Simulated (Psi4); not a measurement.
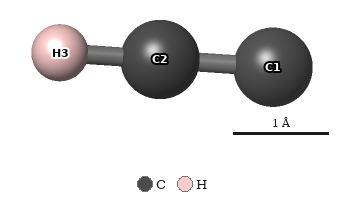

Figure 1. The structure (ball-and-stick view, seen at a tilt; atoms are numbered from 1 in the order of the input). Bond lengths as drawn: C–C 1.20 Å and C–H 1.07 Å.

**C₂H: energy and gradient calculation**

- system: C₂H, multiplicity 2
- method: PBE0/cc-pVTZ, UKS (Psi4 1.11)

The geometry comes from this level: PBE0-D4/def2-TZVP.

## The input (c2h.dat)
```
memory 1600 MB

molecule m {
  0 2
  C      0.615300     0.875800     0.435300
  C     -0.023900    -0.034000    -0.016400
  H     -0.591400    -0.841800    -0.418800
  symmetry c1
}

set basis cc-pVTZ
set reference uks
set scf_type df

energy_value, wavefunction = gradient("pbe0", return_wfn=True)
```

Hardware: 1 thread of Intel Xeon @ 2.60GHz (Ice Lake), 24 GiB of memory available, shared host.

Launched with:
```bash
psi4 -i c2h.dat -o c2h.out -n 1
```

## The program's output
```
Psi4 1.11 release

gradient() will perform analytic gradient computation.

   => Loading Basis Set <=

    Name: CC-PVTZ
    Role: ORBITAL
    Keyword: BASIS

         ---------------------------------------------------------
                                   SCF
                              UKS Reference
                        1 Threads,   1525 MiB Core
         ---------------------------------------------------------

  ==> Geometry <==

    Molecular point group: c1
    Full point group: Cs

    Geometry (in Angstrom), charge = 0, multiplicity = 2:

       Center              X                  Y                   Z               Mass
    ------------   -----------------  -----------------  -----------------  -----------------
         C           -0.618111553087    -0.251234121408     0.000000000000    12.000000000000
         C            0.493736641487     0.200583499123    -0.000000000000    12.000000000000
         H            1.480910764743     0.603088282168    -0.000000000000     1.007825032230

  Running in c1 symmetry.

  Rotational constants: A = 14593592.13572  B =      1.48826  C =      1.48826 [cm^-1]
  Rotational constants: A = 437504885741.82263  B =  44616.80789  C =  44616.80334 [MHz]
  Nuclear repulsion =   20.252714662617695

  Charge       = 0
  Multiplicity = 2
  Electrons    = 13
  Nalpha       = 7
  Nbeta        = 6

  ==> Algorithm <==

  SCF Algorithm Type is DF.
  DIIS enabled.
  MOM disabled.
  Fractional occupation disabled.
  Guess Type is SAD.
  Energy threshold   = 1.00e-08
  Density threshold  = 1.00e-08
  Integral threshold = 1.00e-12

  ==> Primary Basis <==

  Basis Set: CC-PVTZ
    Blend: CC-PVTZ
    Number of shells: 26
    Number of basis functions: 74
    Number of Cartesian functions: 85
    Spherical Harmonics?: true
    Max angular momentum: 3

  ==> DFT Potential <==

   => LibXC <=

    Version 7.1.2

   => Composite Functional: PBE0 <=

    PBE0 Hyb-GGA Exchange-Correlation Functional

    Deriv               =              1
    GGA                 =           TRUE
    Meta                =          FALSE

    Exchange Hybrid     =           TRUE
    MP2 Hybrid          =          FALSE

   => Exchange Functionals <=

    0.7500   Perdew, Burke & Ernzerhof

   => Exact (HF) Exchange <=

    0.2500               HF

   => Correlation Functionals <=

    1.0000   Perdew, Burke & Ernzerhof

   => LibXC Density Thresholds  <==

    XC_HYB_GGA_XC_PBEH:  1.00E-15

   => Molecular Quadrature <=

    Radial Scheme          =       TREUTLER
    Pruning Scheme         =           NONE
    Nuclear Scheme         =       TREUTLER

    Blocking Scheme        =         OCTREE
    BS radius alpha        =              1
    Pruning alpha          =              1
    Radial Points          =             75
    Spherical Points       =            302
    Total Points           =          65209
    Total Blocks           =            548
    Max Points             =            256
    Max Functions          =             74
    Weights Tolerance      =       1.00E-15

   => Loading Basis Set <=

    Name: (CC-PVTZ AUX)
    Role: JKFIT
    Keyword: DF_BASIS_SCF

  ==> Integral Setup <==

  DFHelper Memory: AOs need 0.009 GiB; user supplied 0.982 GiB.
  SCF_SUBTYPE=INCORE selected. In-core MEM_DF algorithm will be used.
  Using in-core AOs.

  ==> MemDFJK: Density-Fitted J/K Matrices <==

    J tasked:                   Yes
    K tasked:                   Yes
    wK tasked:                   No
    Memory [MiB]:              1005
    Algorithm:                 Core
    Schwarz Cutoff:           1E-12
    Mask sparsity (%):       0.0000
    Fitting Condition:        1E-10

   => Auxiliary Basis Set <=

  Basis Set: (CC-PVTZ AUX)
    Blend: CC-PVTZ-JKFIT
    Number of shells: 60
    Number of basis functions: 188
    Number of Cartesian functions: 227
    Spherical Harmonics?: true
    Max angular momentum: 4

  Cached 100.0% of DFT collocation blocks in 0.136 [GiB].

  Minimum eigenvalue in the overlap matrix is 4.2855141836E-04.
  Reciprocal condition number of the overlap matrix is 8.6238444178E-05.
    Using symmetric orthogonalization.

  ==> Pre-Iterations <==

  SCF Guess: Superposition of Atomic Densities via on-the-fly atomic UHF (no occupation information).

   -------------------------
    Irrep   Nso     Nmo
   -------------------------
     A         74      74
   -------------------------
    Total      74      74
   -------------------------

  ==> Iterations <==

                           Total Energy        Delta E     RMS |[F,P]|

   @DF-UKS iter SAD:   -75.94814049442175   -7.59481e+01   0.00000e+00
   @DF-UKS iter   1:   -76.37024774174238   -4.22107e-01   7.92453e-03 ADIIS/DIIS
   @DF-UKS iter   2:   -76.28632171770067    8.39260e-02   9.02204e-03 ADIIS/DIIS
   @DF-UKS iter   3:   -76.49897477943844   -2.12653e-01   3.41226e-03 ADIIS/DIIS
   @DF-UKS iter   4:   -76.53361359875116   -3.46388e-02   3.79703e-04 ADIIS/DIIS
   @DF-UKS iter   5:   -76.53419294050025   -5.79342e-04   8.38433e-05 DIIS
   @DF-UKS iter   6:   -76.53431696623666   -1.24026e-04   4.66403e-05 DIIS
   @DF-UKS iter   7:   -76.53438824356047   -7.12773e-05   8.91002e-06 DIIS
   @DF-UKS iter   8:   -76.53438986163495   -1.61807e-06   1.21796e-06 DIIS
   @DF-UKS iter   9:   -76.53438986965553   -8.02058e-09   2.65506e-07 DIIS
   @DF-UKS iter  10:   -76.53438987021811   -5.62579e-10   4.83722e-08 DIIS
   @DF-UKS iter  11:   -76.53438987023434   -1.62288e-11   7.73597e-09 DIIS
  Energy and wave function converged.

  ==> Post-Iterations <==

   Electrons on quadrature grid:
      Nalpha   =    6.9999997899 ; deviation = -2.101e-07
      Nbeta    =    5.9999997985 ; deviation = -2.015e-07
      Ntotal   =   12.9999995885 ; deviation = -4.115e-07

   @Spin Contamination Metric:   3.602777053E-02
   @S^2 Expected:                7.500000000E-01
   @S^2 Observed:                7.860277705E-01
   @S   Expected:                5.000000000E-01
   @S   Observed:                5.000000000E-01

    Orbital Energies [Eh]
    ---------------------

    Alpha Occupied:

       1A    -10.296473     2A    -10.250070     3A     -0.800251
       4A     -0.571417     5A     -0.421861     6A     -0.330191
       7A     -0.330190

    Alpha Virtual:

       8A      0.023399     9A      0.023400    10A      0.077990
      11A      0.186790    12A      0.230303    13A      0.294791
      14A      0.294791    15A      0.402434    16A      0.402434
      17A      0.416834    18A      0.465502    19A      0.590033
      20A      0.590033    21A      0.669953    22A      0.669962
      23A      0.692583    24A      0.773729    25A      0.893125
      26A      0.893125    27A      1.024475    28A      1.024475
      29A      1.030554    30A      1.349743    31A      1.349743
      32A      1.444573    33A      1.638730    34A      1.977828
      35A      1.977828    36A      2.185361    37A      2.308745
      38A      2.308745    39A      2.380286    40A      2.431817
      41A      2.431817    42A      2.512387    43A      2.512387
      44A      2.579297    45A      2.675567    46A      2.675569
      47A      2.847960    48A      2.881815    49A      2.881817
      50A      2.908264    51A      2.908265    52A      2.926509
      53A      2.926509    54A      3.034546    55A      3.034546
      56A      3.271411    57A      3.271411    58A      3.325163
      59A      3.325164    60A      3.501968    61A      3.867274
      62A      3.867274    63A      3.953789    64A      3.990679
      65A      3.990679    66A      4.372305    67A      4.725937
      68A      4.725938    69A      5.276279    70A      5.615570
      71A      5.615570    72A      5.949645    73A      7.513296
      74A     14.640951

    Beta Occupied:

       1A    -10.272253     2A    -10.250480     3A     -0.778942
       4A     -0.560501     5A     -0.315137     6A     -0.315137

    Beta Virtual:

       7A     -0.174516     8A      0.050706     9A      0.050706
      10A      0.079273    11A      0.209005    12A      0.256966
      13A      0.300076    14A      0.300076    15A      0.416774
      16A      0.416774    17A      0.452599    18A      0.474066
      19A      0.595131    20A      0.595131    21A      0.687999
      22A      0.688005    23A      0.721439    24A      0.811448
      25A      0.907000    26A      0.907000    27A      1.058442
      28A      1.058442    29A      1.060481    30A      1.363351
      31A      1.363352    32A      1.451537    33A      1.666180
      34A      1.984766    35A      1.984766    36A      2.200729
      37A      2.318088    38A      2.318088    39A      2.442274
      40A      2.444447    41A      2.444447    42A      2.521187
      43A      2.521187    44A      2.611929    45A      2.717724
      46A      2.717725    47A      2.902322    48A      2.902329
      49A      2.910518    50A      2.914621    51A      2.914622
      52A      2.938331    53A      2.938331    54A      3.078556
      55A      3.078557    56A      3.287038    57A      3.287038
      58A      3.402896    59A      3.402896    60A      3.550213
      61A      3.877166    62A      3.877166    63A      3.984593
      64A      4.000439    65A      4.000439    66A      4.397570
      67A      4.744550    68A      4.744550    69A      5.292993
      70A      5.631016    71A      5.631016    72A      5.961945
      73A      7.524613    74A     14.663096

    Final Occupation by Irrep:
              A
    DOCC [     6 ]
    SOCC [     1 ]
    NA   [     7 ]
    NB   [     6 ]

  @DF-UKS Final Energy:   -76.53438987023434

   => Energetics <=

    Nuclear Repulsion Energy =             20.2527146626176950
    One-Electron Energy =                -142.1182225421403871
    Two-Electron Energy =                  53.6632348713469511
    DFT Exchange-Correlation Energy =      -8.3321168620585855
    Empirical Dispersion Energy =           0.0000000000000000
    VV10 Nonlocal Energy =                  0.0000000000000000
    Total Energy =                        -76.5343898702343353

  UHF NO Occupations:
  HONO-2 :    5  A 1.9911322
  HONO-1 :    6  A 1.9911322
  HONO-0 :    7  A 1.0000000
  LUNO+0 :    8  A 0.0088678
  LUNO+1 :    9  A 0.0088678
  LUNO+2 :   10  A 0.0002119
  LUNO+3 :   11  A 0.0001446

Computation Completed

Properties will be evaluated at   0.000000,   0.000000,   0.000000 [a0]

Properties computed using the SCF density matrix

 Multipole Moments:

 ------------------------------------------------------------------------------------
     Multipole            Electronic (a.u.)      Nuclear  (a.u.)        Total (a.u.)
 ------------------------------------------------------------------------------------

 L = 1.  Multiply by 2.5417464519 to convert [e a0] to [Debye]
 Dipole X            :         -1.1052435            1.3883086            0.2830652
 Dipole Y            :         -0.4501866            0.5653769            0.1151903
 Dipole Z            :          0.0000000           -0.0000000           -0.0000000
 Magnitude           :                                                    0.3056055

 ------------------------------------------------------------------------------------

	total time  =          4 seconds =       0.07 minutes

         ------------------------------------------------------------
                                   SCF GRAD
         ------------------------------------------------------------

  ==> Geometry <==

    Molecular point group: c1
    Full point group: Cs

    Geometry (in Angstrom), charge = 0, multiplicity = 2:

       Center              X                  Y                   Z               Mass
    ------------   -----------------  -----------------  -----------------  -----------------
         C           -0.618111553087    -0.251234121408     0.000000000000    12.000000000000
         C            0.493736641487     0.200583499123    -0.000000000000    12.000000000000
         H            1.480910764743     0.603088282168    -0.000000000000     1.007825032230

  Nuclear repulsion =   20.252714662617695

  ==> Basis Set <==

  Basis Set: CC-PVTZ
    Blend: CC-PVTZ
    Number of shells: 26
    Number of basis functions: 74
    Number of Cartesian functions: 85
    Spherical Harmonics?: true
    Max angular momentum: 3

  ==> DFJKGrad: Density-Fitted SCF Gradients <==

    Gradient:                    1
    J tasked:                  Yes
    K tasked:                  Yes
    wK tasked:                  No
    Integrals threads:           1
    Memory [MiB]:             1144
    Schwarz Cutoff:          1E-12
    Fitting Condition:       1E-10

   => Auxiliary Basis Set <=

  Basis Set: (CC-PVTZ AUX)
    Blend: CC-PVTZ-JKFIT
    Number of shells: 60
    Number of basis functions: 188
    Number of Cartesian functions: 227
    Spherical Harmonics?: true
    Max angular momentum: 4

  ==> DFT Potential <==

   => LibXC <=

    Version 7.1.2

   => Composite Functional: PBE0 <=

    PBE0 Hyb-GGA Exchange-Correlation Functional

    Deriv               =              1
    GGA                 =           TRUE
    Meta                =          FALSE

    Exchange Hybrid     =           TRUE
    MP2 Hybrid          =          FALSE

   => Exchange Functionals <=

    0.7500   Perdew, Burke & Ernzerhof

   => Exact (HF) Exchange <=

    0.2500               HF

   => Correlation Functionals <=

    1.0000   Perdew, Burke & Ernzerhof

   => LibXC Density Thresholds  <==

    XC_HYB_GGA_XC_PBEH:  1.00E-15

   => Molecular Quadrature <=

    Radial Scheme          =       TREUTLER
    Pruning Scheme         =           NONE
    Nuclear Scheme         =       TREUTLER

    Blocking Scheme        =         OCTREE
    BS radius alpha        =              1
    Pruning alpha          =              1
    Radial Points          =             75
    Spherical Points       =            302
    Total Points           =          65209
    Total Blocks           =            548
    Max Points             =            256
    Max Functions          =             74
    Weights Tolerance      =       1.00E-15

  -Total Gradient:
     Atom            X                  Y                   Z
    ------   -----------------  -----------------  -----------------
       1       -0.000392642673    -0.000145049264    -0.000000000000
       2       -0.000374881972    -0.000184308584    -0.000000000000
       3        0.000768345827     0.000329704318    -0.000000000000

	total time  =          0 seconds =       0.00 minutes

    Psi4 run time: 0:00:04.94
```

## Summary

```json
{"quantity": "outcome", "value": "converged"}
{"quantity": "total energy", "value": "−76.534390 hartree"}
{"quantity": "basis functions", "value": "74"}
{"quantity": "largest force", "value": "0.043 eV/Å"}
{"quantity": "⟨S²⟩", "value": "0.786"}
{"quantity": "dipole moment", "value": "0.78 D"}
{"quantity": "wall time", "value": "6.3 s"}
{"quantity": "peak memory", "value": "0.36 GiB"}
```
